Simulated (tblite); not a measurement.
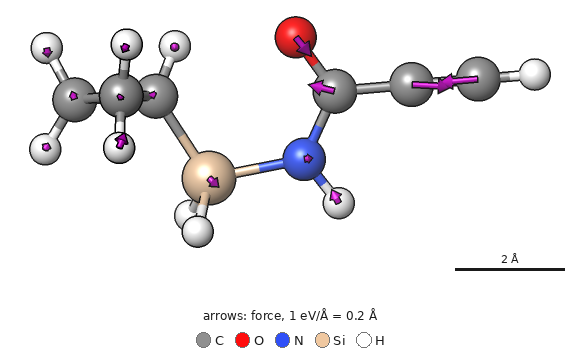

Starting geometry of C$_{6}$H$_{9}$NOSi with the computed forces as purple arrows. The picture is a ball-and-stick view, seen at a tilt.

Computed with GFN2-xTB geometry optimisation, gas phase in tblite. 

Question: Is this structure relaxed? If not, where do the atoms go?

Answer: It isn't relaxed: the largest force vector, on a C atom, is 3.83 eV/Å. The final displacements have little in common with the starting forces (cosine between the two patterns 0.18). The energy falls by 15.8 kcal/mol in 134 geometry steps. The atom that moves furthest after the best rigid fit is the O atom (1.62 Å). By element the largest moves are O 1.62 Å, H 1.14 Å, C 0.59 Å, N 0.29 Å, Si 0.18 Å. Some distances before and after: C–H 1.134 → 1.080 Å, C–N 1.403 → 1.349 Å, C–Si 1.835 → 1.878 Å, H–N 1.050 → 1.007 Å. Bond angles that change, for instance: C–N–Si 125.2° → 115.5°, Si–N–H 116.3° → 125.9°, Si–C–C 113.1° → 120.5°. Groups turn about N–Si by about 65°. The run took 1.1 s on 1 thread of Arm Neoverse V1, on a shared host.
